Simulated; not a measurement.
# Calculations on CH$_{7}$BOSi$_{2}$

### Relaxation

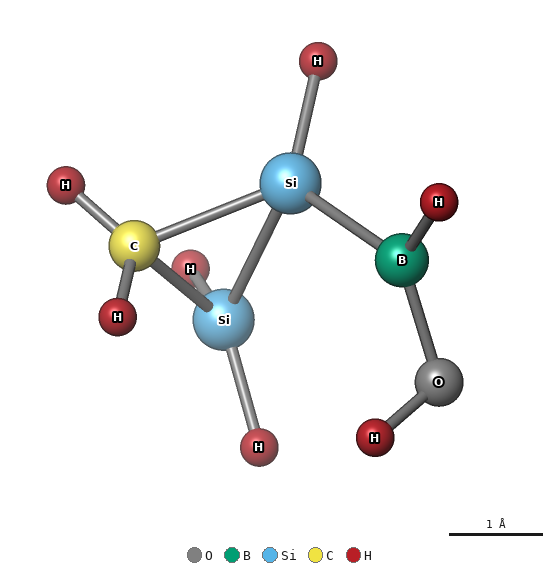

Starting structure of CH7BOSi2. Style: ball-and-stick. Shown from a free direction.

The run was meant to prepare an end point of a later path (torsion) calculation, from a guessed geometry; whether the relaxed structure still is that end point isn't judged here.

Level of theory: RKS PBE-D4/def2-SVP.

The input:
```yaml
crystal:
  periodic: [false, false, false]
  atoms:
    - { symbol: O, position_ang: [-1.152, 1.154, 1.7526] }
    - { symbol: B, position_ang: [0.2148, 0.855, 1.6966] }
    - { symbol: Si, position_ang: [0.8362, -0.4505, 0.4073] }
    - { symbol: C, position_ang: [0.6853, -0.0161, -1.3611] }
    - { symbol: Si, position_ang: [-0.8292, -1.1117, -0.9709] }
    - { symbol: H, position_ang: [-1.2958, 1.9684, 1.1039] }
    - { symbol: H, position_ang: [1.0007, 1.381, 2.445] }
    - { symbol: H, position_ang: [1.6885, -1.6187, 0.8025] }
    - { symbol: H, position_ang: [0.3487, 1.053, -1.4887] }
    - { symbol: H, position_ang: [1.3503, -0.4958, -2.0168] }
    - { symbol: H, position_ang: [-0.7105, -2.445, -1.5211] }
    - { symbol: H, position_ang: [-2.0601, -0.3287, -0.8152] }
basis:
  gaussian: { orbitals: def2-SVP }
hamiltonian:
  xc: pbe
  dispersion: d4
relax:
  f_tol: 0.015
  max_steps: 40
```

Command:
```bash
dft run input.yaml --threads 2 --pin off --max-ram 3072MiB --backend cpu --events-out ev --progress --plain --runs-dir out
```

### Predict the outcome.

The largest move after the best rigid fit is that of O1, 1.05 Å. Largest moves by element: O 1.05 Å, H 1.00 Å, Si 0.20 Å, C 0.17 Å, B 0.10 Å. Some distances before and after: Si3–C4 1.827 → 1.935 Å, O1–H6 1.051 → 0.975 Å, B2–Si3 1.937 → 2.000 Å, C4–H10 1.050 → 1.105 Å. Bond angles that change, for instance: H11–Si5–H12 126.9° → 113.6°, H9–C4–H10 123.5° → 112.0°, Si5–C4–H9 109.3° → 117.7°. Among other motions, torsion angles change about O1–B2 by about 90°, B2–Si3 by about 60°. After 16 accepted moves (18 points after the start) the energy has fallen by 36.2 kcal/mol. The largest force component goes from 2.5 to 0.0071 eV/Å. The line search rejected the trial steps at points 7, 15 of the run, counted from 0.

Final geometry:

```xyz
12

O    -0.6487    1.9001    1.2104
B     0.1273    0.8974    1.7129
Si    0.8064   -0.4613    0.4125
C     0.5646   -0.0757   -1.4679
Si   -0.8009   -1.3123   -0.9974
H    -0.9958    2.4895    1.9054
H     0.3465    0.8220    2.9153
H     1.9553   -1.3681    0.7449
H     0.2611    0.9640   -1.6907
H     1.3507   -0.4336   -2.1575
H    -0.6826   -2.6850   -1.5894
H    -2.2069   -0.7923   -0.9643
```

The end point in the same view:

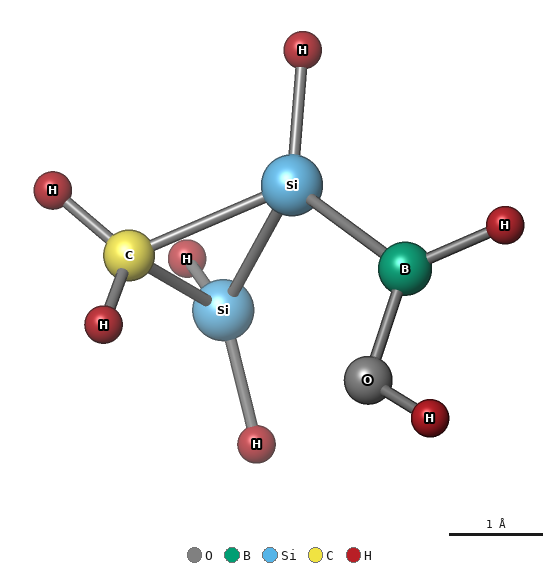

### Relaxation

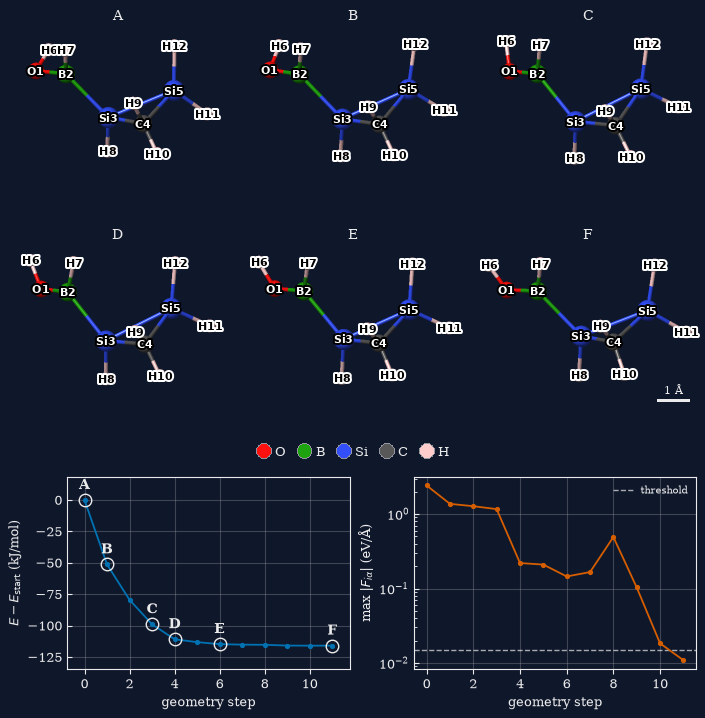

Frames of a relaxation of CH₇BOSi₂, marked on the history of the run. Style: ball-and-stick. Shown from a free direction.

The run was meant to prepare an end point of a later path (torsion) calculation, from a guessed geometry; whether the relaxed structure still is that end point isn't judged here.

These are results of RKS PBE-D4/def2-SVP, not measurements. Settings: no spin polarisation; force threshold 0.015 eV/Å; at most 40 steps.

Q: Describe the path.

A: The atom that moves furthest after the best rigid fit is H6 (1.12 Å). Largest moves by element: H 1.12 Å, B 0.30 Å, Si 0.21 Å, O 0.21 Å, C 0.02 Å. Among the contacts that change: Si3–C4 1.827 → 1.939 Å, O1–H6 1.051 → 0.976 Å, B2–Si3 1.937 → 1.994 Å, C4–H10 1.050 → 1.105 Å. Among the angles between lasting bonds that change: H11–Si5–H12 126.9° → 113.7°, H9–C4–H10 123.5° → 111.7°, Si5–C4–H9 109.3° → 118.4°. Among other motions, torsion angles change about O1–B2 by about 85°. Over 11 geometry steps the energy falls by 115.9 kJ/mol. The largest force component goes from 2.4 to 0.011 eV/Å. The run took 30 s on 2 threads of Intel(R) Xeon(R) 6975P-C (Granite Rapids), with other jobs on the host, peak memory 0.17 GiB. From step 0 to 1: H6 moves most (0.20 Å), energy −51.3 kJ/mol. From step 1 to 3: H6 moves most (0.35 Å), energy −47.6 kJ/mol. From step 3 to 4: H6 moves most (0.20 Å), energy −11.9 kJ/mol. From step 4 to 6: H6 moves most (0.27 Å), energy −3.86 kJ/mol. From step 6 to 11: H12 moves most (0.23 Å), energy −1.22 kJ/mol.

```
step  E − E(0), kJ/mol  largest force component, eV/Å
   0              0.00                         2.4205
   1            -51.27                         1.3712
   2            -79.45                         1.2757
   3            -98.91                         1.1656
   4           -110.81                         0.2200
   5           -113.09                         0.2098
   6           -114.67                         0.1453
   7           -115.07                         0.1664
   8           -115.20                         0.4922
   9           -115.81                         0.1034
  10           -115.88                         0.0184
  11           -115.89                         0.0109
```

### Path

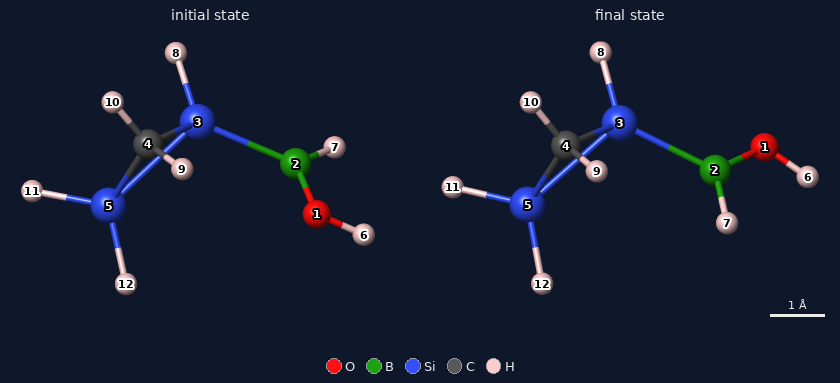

The two relaxed end points of a path for CH₇BOSi₂. A ball-and-stick model, seen at a tilt.

Method: RKS PBE-D4/def2-SVP.

Input
```yaml
crystal:
  periodic: [false, false, false]
  atoms:
    - { symbol: O, position_ang: [-0.643119, 1.904238, 1.206894] }
    - { symbol: B, position_ang: [0.137951, 0.904813, 1.708173] }
    - { symbol: Si, position_ang: [0.809899, -0.458387, 0.40877] }
    - { symbol: C, position_ang: [0.554409, -0.081083, -1.47142] }
    - { symbol: Si, position_ang: [-0.80593, -1.317677, -0.986249] }
    - { symbol: H, position_ang: [-0.986197, 2.496064, 1.901896] }
    - { symbol: H, position_ang: [0.365677, 0.83481, 2.909336] }
    - { symbol: H, position_ang: [1.962494, -1.362057, 0.736916] }
    - { symbol: H, position_ang: [0.247725, 0.957262, -1.696485] }
    - { symbol: H, position_ang: [1.336192, -0.440754, -2.165076] }
    - { symbol: H, position_ang: [-0.689727, -2.692712, -1.573237] }
    - { symbol: H, position_ang: [-2.212474, -0.799616, -0.945418] }
basis:
  gaussian: { orbitals: def2-SVP }
hamiltonian:
  xc: pbe
  dispersion: d4
neb:
  order_check: false
  images: 7
  f_tol: 0.05
  max_iterations: 60
  initial_path: idpp
  final_atoms:
    - { symbol: O, position_ang: [0.17700699, 1.35110492, 2.71916762] }
    - { symbol: B, position_ang: [-0.11162173, 1.1656265, 1.40176979] }
    - { symbol: Si, position_ang: [0.72012831, -0.31972853, 0.36376509] }
    - { symbol: C, position_ang: [0.57931081, -0.17641276, -1.56460777] }
    - { symbol: Si, position_ang: [-0.7883285, -1.37812731, -1.02062038] }
    - { symbol: H, position_ang: [-0.3406656, 2.07581132, 3.11740014] }
    - { symbol: H, position_ang: [-0.93239325, 1.87559022, 0.82981851] }
    - { symbol: H, position_ang: [1.87887824, -1.1450905, 0.84711547] }
    - { symbol: H, position_ang: [0.28454681, 0.8142965, -1.95590969] }
    - { symbol: H, position_ang: [1.4170815, -0.61039792, -2.1407256] }
    - { symbol: H, position_ang: [-0.60416227, -2.81117421, -1.42041618] }
    - { symbol: H, position_ang: [-2.2028813, -0.89659723, -1.14265699] }
```

Launched with:
```bash
dft run input.yaml --threads 2 --pin off --max-ram 3072MiB --backend cpu --events-out ev --progress --plain --runs-dir out
```

Q: What barrier does the band find between them, and by what path?

A: The barrier is about 19.1 kJ/mol in both directions, with image 4 at the top; the ends have the same energy. The motion is a rotation about the B2–Si3 bond by about 170°. No bond forms or breaks between the ends. Bond angles that change up to the highest image, for instance: B2–Si3–Si5 114.4° → 124.3°, B2–Si3–H8 121.8° → 116.3°. The band is converged. At the top, the vibrational analysis gives one imaginary mode (116i cm⁻¹), as a transition state must have.

Energies of the converged images:

```json
{"image": "0", "path (Å)": "0.00", "E (kJ/mol)": "0.0"}
{"image": "1", "path (Å)": "0.71", "E (kJ/mol)": "2.0"}
{"image": "2", "path (Å)": "1.42", "E (kJ/mol)": "8.1"}
{"image": "3", "path (Å)": "2.13", "E (kJ/mol)": "15.6"}
{"image": "4", "path (Å)": "2.84", "E (kJ/mol)": "19.1"}
{"image": "5", "path (Å)": "3.53", "E (kJ/mol)": "15.6"}
{"image": "6", "path (Å)": "4.23", "E (kJ/mol)": "8.1"}
{"image": "7", "path (Å)": "4.92", "E (kJ/mol)": "2.1"}
{"image": "8", "path (Å)": "5.62", "E (kJ/mol)": "0.0"}
```

The geometry at the top of the path:

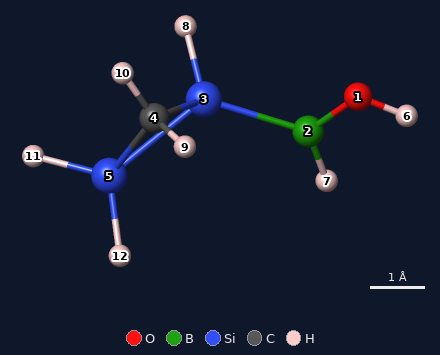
